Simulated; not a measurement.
Molecular dynamics, with input and output: HfHClOF$_{2}$ (part 1 of 5)

System: HfHClOF$_{2}$.
Method: RKS PBE0-D4/def2-SVP.

One setting was made poor on purpose. It belongs to a series of runs on one base structure; here: dynamics from the start. Figures and captions count atoms from 1; the log counts them from 0 in places.

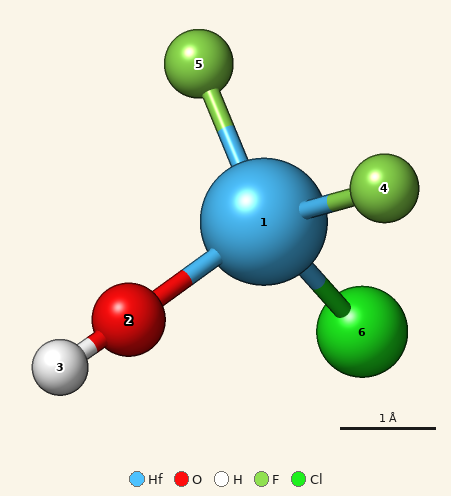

Fig. 1: The input geometry (ball-and-stick view, seen at a tilt; atoms are numbered from 1 in the order of the input). Sticks mark near contacts. Bond lengths as drawn: Cl–Hf 2.36 Å, F–Hf 1.91 Å, Hf–O 1.90 Å and H–O 0.96 Å.

## Input file
```yaml
crystal:
  periodic: [false, false, false]
  atoms:
    - { symbol: Hf, position_ang: [-0.106731, -0.05936, -0.051701] }
    - { symbol: O, position_ang: [-0.352654, -0.105861, 1.82986] }
    - { symbol: H, position_ang: [-0.467357, -0.1085, 2.778512] }
    - { symbol: F, position_ang: [1.759299, -0.01326, -0.440053] }
    - { symbol: F, position_ang: [-0.906263, 1.524527, -0.749375] }
    - { symbol: Cl, position_ang: [-1.088195, -1.959547, -1.047942] }
basis:
  gaussian: { orbitals: def2-SVP }
hamiltonian:
  xc: pbe0
  dispersion: d4
md:
  timestep: 1.0
  n_steps: 150
  ensemble: nvt_langevin
  temperature: 2000.0
  initial_velocities: maxwell_boltzmann
  seed: 565809
  friction: 0.5
```

Machine: 1 thread of Intel Xeon (Granite Rapids), 32 GiB of memory available, shared host.

Run as:
```bash
dft run input.yaml --threads 1 --pin off --max-ram 2048MiB --backend cpu --events-out ev --progress --plain --runs-dir out
```

## Output
```
Engine: dft, x86_64-unknown-linux-gnu
Functional definition: PBE0
  parameter a = 0.25
  parameter kappa = 0.804
  parameter beta = 0.06672455060314922
  exchange = (1 - a)*pbe_x(kappa = kappa, mu = beta*pi^2/3) + a*exact_x
  correlation = pbe_c(beta = beta)
982 factors; integrals over basis functions are off by at most 3.9e-4 eV
mean field evaluation 1: about -21305.3278 eV, gradient 6.9e1 eV
mean field evaluation 2: about -21270.9013 eV, gradient 1.5e2 eV
mean field evaluation 4: about -21313.4646 eV, gradient 5.7e0 eV
mean field evaluation 8: about -21313.5655 eV, gradient 3.9e-1 eV
mean field evaluation 16: about -21313.5659 eV, gradient 2.8e-5 eV
mean field -21313.56588809 eV, -783.2590995334 hartree, gradient 4.8e-6 eV, S^2 0.000000; 0 other end points of the search recorded, 0 dependent functions left out
the calculation of the forces begins
reference -21313.56594302 eV, -783.2591015522 hartree; 28, 28 occupied and 69, 69 virtual orbitals, 982 factors
md step     0: t =     0.00 fs  T =  1666.7 K  F+E_penalty+E_count = -21313.66541609 eV  E_kin = 1.292600 eV  (29 SCF iters)
these checks for a lower state are left out or cut short: starts, cluster_reference, orbital_swaps, neighbouring_geometries, increment
982 factors; integrals over basis functions are off by at most 3.8e-4 eV
mean field -21313.56055090 eV, -783.2589033953 hartree, gradient 1.3e-5 eV, S^2 0.000000; 0 other end points of the search recorded, 0 dependent functions left out
the calculation of the forces begins
reference -21313.56060573 eV, -783.2589054103 hartree; 28, 28 occupied and 69, 69 virtual orbitals, 982 factors
md step     1: t =     1.00 fs  T =  2245.1 K  F+E_penalty+E_count = -21313.66026175 eV  E_kin = 1.741202 eV  (31 SCF iters, 5 dispersion substeps)
[... from here on the SCF iterations and repeated set-up lines of each step are left out, up to the last step ...]
md step     2: t =     2.00 fs  T =  1112.6 K  F+E_penalty+E_count = -21313.65378713 eV  E_kin = 0.862922 eV  (30 SCF iters, 5 dispersion substeps)
md step     3: t =     3.00 fs  T =  1180.7 K  F+E_penalty+E_count = -21313.64326196 eV  E_kin = 0.915698 eV  (31 SCF iters, 5 dispersion substeps)
md step     4: t =     4.00 fs  T =  1002.6 K  F+E_penalty+E_count = -21313.60437547 eV  E_kin = 0.777593 eV  (31 SCF iters, 5 dispersion substeps)
md step     5: t =     5.00 fs  T =  1808.8 K  F+E_penalty+E_count = -21313.57828035 eV  E_kin = 1.402822 eV  (31 SCF iters, 5 dispersion substeps)
md step     6: t =     6.00 fs  T =  2669.0 K  F+E_penalty+E_count = -21313.61573770 eV  E_kin = 2.069962 eV  (31 SCF iters, 5 dispersion substeps)
md step     7: t =     7.00 fs  T =  2607.8 K  F+E_penalty+E_count = -21313.59057312 eV  E_kin = 2.022526 eV  (31 SCF iters, 5 dispersion substeps)
md step     8: t =     8.00 fs  T =  2483.7 K  F+E_penalty+E_count = -21313.57201507 eV  E_kin = 1.926261 eV  (30 SCF iters, 5 dispersion substeps)
md step     9: t =     9.00 fs  T =  1746.9 K  F+E_penalty+E_count = -21313.53687434 eV  E_kin = 1.354849 eV  (30 SCF iters, 5 dispersion substeps)
md step    10: t =    10.00 fs  T =  1069.5 K  F+E_penalty+E_count = -21313.53161317 eV  E_kin = 0.829489 eV  (31 SCF iters, 5 dispersion substeps)
md step    11: t =    11.00 fs  T =  1940.1 K  F+E_penalty+E_count = -21313.50763768 eV  E_kin = 1.504643 eV  (31 SCF iters, 5 dispersion substeps)
md step    12: t =    12.00 fs  T =  2120.3 K  F+E_penalty+E_count = -21313.42283676 eV  E_kin = 1.644382 eV  (30 SCF iters, 5 dispersion substeps)
md step    13: t =    13.00 fs  T =  1949.7 K  F+E_penalty+E_count = -21313.37107649 eV  E_kin = 1.512118 eV  (30 SCF iters, 5 dispersion substeps)
md step    14: t =    14.00 fs  T =  2535.8 K  F+E_penalty+E_count = -21313.36254207 eV  E_kin = 1.966662 eV  (30 SCF iters, 5 dispersion substeps)
md step    15: t =    15.00 fs  T =  2229.5 K  F+E_penalty+E_count = -21313.39044814 eV  E_kin = 1.729139 eV  (30 SCF iters, 5 dispersion substeps)
md step    16: t =    16.00 fs  T =  2394.0 K  F+E_penalty+E_count = -21313.43297034 eV  E_kin = 1.856701 eV  (30 SCF iters, 5 dispersion substeps)
md step    17: t =    17.00 fs  T =  2613.2 K  F+E_penalty+E_count = -21313.44830053 eV  E_kin = 2.026719 eV  (30 SCF iters, 5 dispersion substeps)
md step    18: t =    18.00 fs  T =  2506.5 K  F+E_penalty+E_count = -21313.44575470 eV  E_kin = 1.943964 eV  (31 SCF iters, 5 dispersion substeps)
md step    19: t =    19.00 fs  T =  1842.2 K  F+E_penalty+E_count = -21313.40774950 eV  E_kin = 1.428734 eV  (29 SCF iters, 5 dispersion substeps)
md step    20: t =    20.00 fs  T =  1224.0 K  F+E_penalty+E_count = -21313.43392867 eV  E_kin = 0.949299 eV  (31 SCF iters, 5 dispersion substeps)
md step    21: t =    21.00 fs  T =  2064.2 K  F+E_penalty+E_count = -21313.40932043 eV  E_kin = 1.600907 eV  (31 SCF iters, 5 dispersion substeps)
md step    22: t =    22.00 fs  T =   999.3 K  F+E_penalty+E_count = -21313.32522751 eV  E_kin = 0.775037 eV  (31 SCF iters, 5 dispersion substeps)
md step    23: t =    23.00 fs  T =  1753.9 K  F+E_penalty+E_count = -21313.31369217 eV  E_kin = 1.360241 eV  (31 SCF iters, 5 dispersion substeps)
md step    24: t =    24.00 fs  T =  2414.6 K  F+E_penalty+E_count = -21313.37932542 eV  E_kin = 1.872662 eV  (31 SCF iters, 5 dispersion substeps)
md step    25: t =    25.00 fs  T =  3248.4 K  F+E_penalty+E_count = -21313.43996350 eV  E_kin = 2.519360 eV  (31 SCF iters, 5 dispersion substeps)
md step    26: t =    26.00 fs  T =  1381.0 K  F+E_penalty+E_count = -21313.42980688 eV  E_kin = 1.071033 eV  (31 SCF iters, 5 dispersion substeps)
md step    27: t =    27.00 fs  T =  2803.6 K  F+E_penalty+E_count = -21313.39509544 eV  E_kin = 2.174396 eV  (31 SCF iters, 5 dispersion substeps)
md step    28: t =    28.00 fs  T =  2274.5 K  F+E_penalty+E_count = -21313.32104286 eV  E_kin = 1.763996 eV  (30 SCF iters, 5 dispersion substeps)
md step    29: t =    29.00 fs  T =  2941.2 K  F+E_penalty+E_count = -21313.30637578 eV  E_kin = 2.281068 eV  (31 SCF iters, 5 dispersion substeps)
md step    30: t =    30.00 fs  T =  2805.5 K  F+E_penalty+E_count = -21313.32784622 eV  E_kin = 2.175870 eV  (50 SCF iters, 5 dispersion substeps)
md step    31: t =    31.00 fs  T =  2607.4 K  F+E_penalty+E_count = -21312.85331969 eV  E_kin = 2.022182 eV  (30 SCF iters, 5 dispersion substeps)
md step    32: t =    32.00 fs  T =  1798.0 K  F+E_penalty+E_count = -21312.53482950 eV  E_kin = 1.394492 eV  (31 SCF iters, 5 dispersion substeps)
md step    33: t =    33.00 fs  T =  2103.7 K  F+E_penalty+E_count = -21312.87907184 eV  E_kin = 1.631564 eV  (31 SCF iters, 5 dispersion substeps)
md step    34: t =    34.00 fs  T =  2483.6 K  F+E_penalty+E_count = -21313.28088484 eV  E_kin = 1.926161 eV  (30 SCF iters, 5 dispersion substeps)
md step    35: t =    35.00 fs  T =  1463.7 K  F+E_penalty+E_count = -21313.27205528 eV  E_kin = 1.135219 eV  (32 SCF iters, 5 dispersion substeps)
md step    36: t =    36.00 fs  T =  1088.9 K  F+E_penalty+E_count = -21313.25841639 eV  E_kin = 0.844507 eV  (32 SCF iters, 5 dispersion substeps)
md step    37: t =    37.00 fs  T =  1561.8 K  F+E_penalty+E_count = -21313.34592428 eV  E_kin = 1.211252 eV  (32 SCF iters, 5 dispersion substeps)
md step    38: t =    38.00 fs  T =  1471.8 K  F+E_penalty+E_count = -21313.28147005 eV  E_kin = 1.141497 eV  (29 SCF iters, 5 dispersion substeps)
md step    39: t =    39.00 fs  T =  1007.1 K  F+E_penalty+E_count = -21313.24231759 eV  E_kin = 0.781065 eV  (31 SCF iters, 5 dispersion substeps)
md step    40: t =    40.00 fs  T =  1795.7 K  F+E_penalty+E_count = -21313.38215375 eV  E_kin = 1.392635 eV  (31 SCF iters, 5 dispersion substeps)
md step    41: t =    41.00 fs  T =   509.9 K  F+E_penalty+E_count = -21313.34900327 eV  E_kin = 0.395452 eV  (31 SCF iters, 5 dispersion substeps)
md step    42: t =    42.00 fs  T =  1715.9 K  F+E_penalty+E_count = -21313.36321142 eV  E_kin = 1.330801 eV  (33 SCF iters, 5 dispersion substeps)
md step    43: t =    43.00 fs  T =  1580.6 K  F+E_penalty+E_count = -21313.37463801 eV  E_kin = 1.225820 eV  (32 SCF iters, 5 dispersion substeps)
md step    44: t =    44.00 fs  T =  1685.7 K  F+E_penalty+E_count = -21313.37889583 eV  E_kin = 1.307357 eV  (32 SCF iters, 5 dispersion substeps)
md step    45: t =    45.00 fs  T =   749.7 K  F+E_penalty+E_count = -21313.36490871 eV  E_kin = 0.581450 eV  (31 SCF iters, 5 dispersion substeps)
md step    46: t =    46.00 fs  T =  2411.5 K  F+E_penalty+E_count = -21313.38748415 eV  E_kin = 1.870285 eV  (31 SCF iters, 5 dispersion substeps)
md step    47: t =    47.00 fs  T =  4101.3 K  F+E_penalty+E_count = -21313.33581289 eV  E_kin = 3.180792 eV  (29 SCF iters, 5 dispersion substeps)
md step    48: t =    48.00 fs  T =  1691.1 K  F+E_penalty+E_count = -21313.27016209 eV  E_kin = 1.311559 eV  (30 SCF iters, 5 dispersion substeps)
md step    49: t =    49.00 fs  T =  2295.3 K  F+E_penalty+E_count = -21313.19493908 eV  E_kin = 1.780179 eV  (31 SCF iters, 5 dispersion substeps)
md step    50: t =    50.00 fs  T =  2881.6 K  F+E_penalty+E_count = -21313.14854381 eV  E_kin = 2.234822 eV  (30 SCF iters, 5 dispersion substeps)
md step    51: t =    51.00 fs  T =  2277.4 K  F+E_penalty+E_count = -21313.11117018 eV  E_kin = 1.766287 eV  (31 SCF iters, 5 dispersion substeps)
md step    52: t =    52.00 fs  T =  1428.1 K  F+E_penalty+E_count = -21313.12099573 eV  E_kin = 1.107539 eV  (31 SCF iters, 5 dispersion substeps)
md step    53: t =    53.00 fs  T =  2673.2 K  F+E_penalty+E_count = -21313.18612626 eV  E_kin = 2.073262 eV  (31 SCF iters, 5 dispersion substeps)
md step    54: t =    54.00 fs  T =  2027.0 K  F+E_penalty+E_count = -21313.22727583 eV  E_kin = 1.572090 eV  (30 SCF iters, 5 dispersion substeps)
md step    55: t =    55.00 fs  T =  1230.8 K  F+E_penalty+E_count = -21313.25238601 eV  E_kin = 0.954586 eV  (31 SCF iters, 5 dispersion substeps)
md step    56: t =    56.00 fs  T =  1933.7 K  F+E_penalty+E_count = -21313.27811179 eV  E_kin = 1.499672 eV  (31 SCF iters, 5 dispersion substeps)
md step    57: t =    57.00 fs  T =  2775.7 K  F+E_penalty+E_count = -21313.22512292 eV  E_kin = 2.152710 eV  (29 SCF iters, 5 dispersion substeps)
md step    58: t =    58.00 fs  T =  1949.6 K  F+E_penalty+E_count = -21313.14969843 eV  E_kin = 1.512069 eV  (31 SCF iters, 5 dispersion substeps)
md step    59: t =    59.00 fs  T =  1617.5 K  F+E_penalty+E_count = -21313.09237281 eV  E_kin = 1.254473 eV  (32 SCF iters, 5 dispersion substeps)
md step    60: t =    60.00 fs  T =  2111.0 K  F+E_penalty+E_count = -21313.21870640 eV  E_kin = 1.637178 eV  (31 SCF iters, 5 dispersion substeps)
md step    61: t =    61.00 fs  T =  1758.5 K  F+E_penalty+E_count = -21313.31027922 eV  E_kin = 1.363814 eV  (31 SCF iters, 5 dispersion substeps)
md step    62: t =    62.00 fs  T =  1871.8 K  F+E_penalty+E_count = -21313.29109981 eV  E_kin = 1.451656 eV  (31 SCF iters, 5 dispersion substeps)
md step    63: t =    63.00 fs  T =  1492.1 K  F+E_penalty+E_count = -21313.23132133 eV  E_kin = 1.157185 eV  (32 SCF iters, 5 dispersion substeps)
md step    64: t =    64.00 fs  T =  1889.1 K  F+E_penalty+E_count = -21313.22508905 eV  E_kin = 1.465107 eV  (31 SCF iters, 5 dispersion substeps)
md step    65: t =    65.00 fs  T =  1315.8 K  F+E_penalty+E_count = -21313.25994173 eV  E_kin = 1.020498 eV  (32 SCF iters, 5 dispersion substeps)
md step    66: t =    66.00 fs  T =  1640.8 K  F+E_penalty+E_count = -21313.26920815 eV  E_kin = 1.272536 eV  (32 SCF iters, 5 dispersion substeps)
md step    67: t =    67.00 fs  T =  2355.2 K  F+E_penalty+E_count = -21313.28878094 eV  E_kin = 1.826623 eV  (30 SCF iters, 5 dispersion substeps)
md step    68: t =    68.00 fs  T =  2901.1 K  F+E_penalty+E_count = -21313.30477633 eV  E_kin = 2.249995 eV  (30 SCF iters, 5 dispersion substeps)
md step    69: t =    69.00 fs  T =  1553.4 K  F+E_penalty+E_count = -21313.31217777 eV  E_kin = 1.204723 eV  (32 SCF iters, 5 dispersion substeps)
md step    70: t =    70.00 fs  T =  1575.5 K  F+E_penalty+E_count = -21313.28220320 eV  E_kin = 1.221859 eV  (31 SCF iters, 5 dispersion substeps)
md step    71: t =    71.00 fs  T =  1518.8 K  F+E_penalty+E_count = -21313.29098039 eV  E_kin = 1.177927 eV  (31 SCF iters, 5 dispersion substeps)
md step    72: t =    72.00 fs  T =  1405.7 K  F+E_penalty+E_count = -21313.29091354 eV  E_kin = 1.090202 eV  (31 SCF iters, 5 dispersion substeps)
md step    73: t =    73.00 fs  T =  1040.9 K  F+E_penalty+E_count = -21313.28618840 eV  E_kin = 0.807288 eV  (32 SCF iters, 5 dispersion substeps)
md step    74: t =    74.00 fs  T =  1377.0 K  F+E_penalty+E_count = -21313.28780463 eV  E_kin = 1.067921 eV  (31 SCF iters, 5 dispersion substeps)
md step    75: t =    75.00 fs  T =  1340.6 K  F+E_penalty+E_count = -21313.30280034 eV  E_kin = 1.039683 eV  (31 SCF iters, 5 dispersion substeps)
md step    76: t =    76.00 fs  T =  2639.8 K  F+E_penalty+E_count = -21313.32158601 eV  E_kin = 2.047359 eV  (29 SCF iters, 5 dispersion substeps)
md step    77: t =    77.00 fs  T =  1830.0 K  F+E_penalty+E_count = -21313.33592405 eV  E_kin = 1.419250 eV  (32 SCF iters, 5 dispersion substeps)
md step    78: t =    78.00 fs  T =  2990.3 K  F+E_penalty+E_count = -21313.35127699 eV  E_kin = 2.319121 eV  (31 SCF iters, 5 dispersion substeps)
md step    79: t =    79.00 fs  T =  2470.8 K  F+E_penalty+E_count = -21313.15558993 eV  E_kin = 1.916267 eV  (50 SCF iters, 5 dispersion substeps)
md step    80: t =    80.00 fs  T =  2063.8 K  F+E_penalty+E_count = -21312.77702712 eV  E_kin = 1.600604 eV  (30 SCF iters, 5 dispersion substeps)
md step    81: t =    81.00 fs  T =  2326.0 K  F+E_penalty+E_count = -21313.13883290 eV  E_kin = 1.803939 eV  (31 SCF iters, 5 dispersion substeps)
md step    82: t =    82.00 fs  T =  1875.9 K  F+E_penalty+E_count = -21313.11577568 eV  E_kin = 1.454872 eV  (31 SCF iters, 5 dispersion substeps)
md step    83: t =    83.00 fs  T =  2835.2 K  F+E_penalty+E_count = -21313.01672899 eV  E_kin = 2.198852 eV  (31 SCF iters, 5 dispersion substeps)
md step    84: t =    84.00 fs  T =  1935.4 K  F+E_penalty+E_count = -21312.92581809 eV  E_kin = 1.501016 eV  (32 SCF iters, 5 dispersion substeps)
md step    85: t =    85.00 fs  T =   939.2 K  F+E_penalty+E_count = -21312.89597479 eV  E_kin = 0.728398 eV  (33 SCF iters, 5 dispersion substeps)
md step    86: t =    86.00 fs  T =  1816.3 K  F+E_penalty+E_count = -21313.03689117 eV  E_kin = 1.408632 eV  (31 SCF iters, 5 dispersion substeps)
md step    87: t =    87.00 fs  T =  1520.4 K  F+E_penalty+E_count = -21313.16445766 eV  E_kin = 1.179165 eV  (31 SCF iters, 5 dispersion substeps)
md step    88: t =    88.00 fs  T =  2485.6 K  F+E_penalty+E_count = -21313.35952241 eV  E_kin = 1.927758 eV  (31 SCF iters, 5 dispersion substeps)
md step    89: t =    89.00 fs  T =  2839.2 K  F+E_penalty+E_count = -21313.47056434 eV  E_kin = 2.201998 eV  (30 SCF iters, 5 dispersion substeps)
md step    90: t =    90.00 fs  T =  2282.4 K  F+E_penalty+E_count = -21313.33299733 eV  E_kin = 1.770141 eV  (31 SCF iters, 5 dispersion substeps)
md step    91: t =    91.00 fs  T =  2769.9 K  F+E_penalty+E_count = -21313.45622016 eV  E_kin = 2.148196 eV  (31 SCF iters, 5 dispersion substeps)
md step    92: t =    92.00 fs  T =  2249.6 K  F+E_penalty+E_count = -21313.51239666 eV  E_kin = 1.744711 eV  (30 SCF iters, 5 dispersion substeps)
md step    93: t =    93.00 fs  T =  1451.6 K  F+E_penalty+E_count = -21313.40562559 eV  E_kin = 1.125785 eV  (31 SCF iters, 5 dispersion substeps)
md step    94: t =    94.00 fs  T =  2460.5 K  F+E_penalty+E_count = -21313.37769313 eV  E_kin = 1.908264 eV  (32 SCF iters, 5 dispersion substeps)
md step    95: t =    95.00 fs  T =  2165.6 K  F+E_penalty+E_count = -21313.49291286 eV  E_kin = 1.679571 eV  (29 SCF iters, 5 dispersion substeps)
md step    96: t =    96.00 fs  T =  2054.2 K  F+E_penalty+E_count = -21313.11686575 eV  E_kin = 1.593158 eV  (30 SCF iters, 5 dispersion substeps)
md step    97: t =    97.00 fs  T =  2118.9 K  F+E_penalty+E_count = -21312.61918603 eV  E_kin = 1.643307 eV  (30 SCF iters, 5 dispersion substeps)
md step    98: t =    98.00 fs  T =  1840.3 K  F+E_penalty+E_count = -21313.30287009 eV  E_kin = 1.427257 eV  (30 SCF iters, 5 dispersion substeps)
md step    99: t =    99.00 fs  T =  2723.9 K  F+E_penalty+E_count = -21313.42796157 eV  E_kin = 2.112569 eV  (30 SCF iters, 5 dispersion substeps)
md step   100: t =   100.00 fs  T =  2492.8 K  F+E_penalty+E_count = -21313.30253328 eV  E_kin = 1.933345 eV  (31 SCF iters, 5 dispersion substeps)
md step   101: t =   101.00 fs  T =  3018.6 K  F+E_penalty+E_count = -21313.30045102 eV  E_kin = 2.341136 eV  (31 SCF iters, 5 dispersion substeps)
md step   102: t =   102.00 fs  T =  2157.3 K  F+E_penalty+E_count = -21313.34085168 eV  E_kin = 1.673141 eV  (31 SCF iters, 5 dispersion substeps)
md step   103: t =   103.00 fs  T =  1143.9 K  F+E_penalty+E_count = -21313.38143503 eV  E_kin = 0.887144 eV  (31 SCF iters, 5 dispersion substeps)
md step   104: t =   104.00 fs  T =  1031.4 K  F+E_penalty+E_count = -21313.41726535 eV  E_kin = 0.799897 eV  (32 SCF iters, 5 dispersion substeps)
md step   105: t =   105.00 fs  T =  1128.6 K  F+E_penalty+E_count = -21313.41117716 eV  E_kin = 0.875261 eV  (31 SCF iters, 5 dispersion substeps)
```

Time and hardware: the PBE0-D4/def2-SVP dynamics run behind this (6 atoms in its input) took 7.3 min (wall time) on one thread of Intel Xeon 6975P-C (Granite Rapids). The machine was shared, so the time is rough. The program was a development build.
